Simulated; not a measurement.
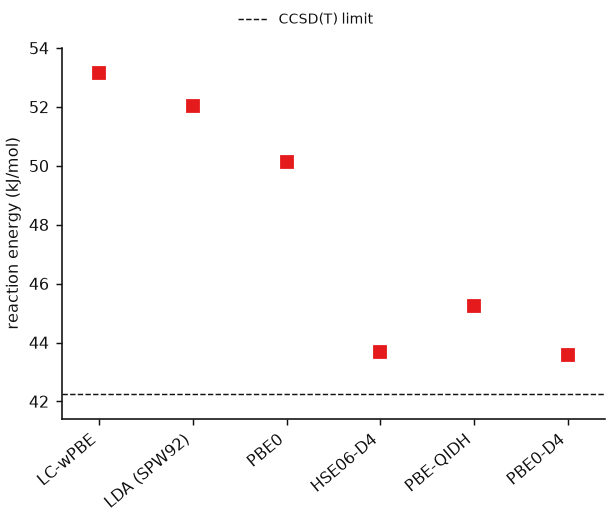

Electronic reaction energy of CH₄B₂O (OB1BC1) + SiH₄S ([SiH3]S) → CH₆B₂SSi ([SiH3]SB1BC1) + H₂O (O) (SMILES in brackets) at several levels (functionals in def2-TZVPP unless a basis is named), isolated molecules at PBE0-D4 triple-zeta geometries, minima by their frequencies, no zero-point or thermal terms. The line is frozen-core CCSD(T) at the basis limit (MP2 extrapolated from triple and quadruple zeta, plus CCSD(T) less MP2 in a smaller set). PBE-QIDH holds a correlation term that converges slowly with the basis, so part of the distance to the limit is basis error. No dispersion term is added to LC-wPBE, PBE0 and PBE-QIDH. The limit lies 4.5 kJ/mol from CCSD(T)/def2-TZVPP, so the line itself is uncertain by a part of that.

### What range do the values span, the line included?

From 42.3 kJ/mol (CCSD(T) limit) to 53.1 kJ/mol (LC-wPBE).

### Give the values.

```
        level  kJ/mol  less CCSD(T) limit
      LC-wPBE    53.1                10.9
  LDA (SPW92)    52.0                 9.8
         PBE0    50.1                 7.9
     HSE06-D4    43.7                 1.4
     PBE-QIDH    45.2                 3.0
      PBE0-D4    43.6                 1.3
CCSD(T) limit    42.3                 0.0
```

Known limits of this run: one conformer of each flexible molecule.
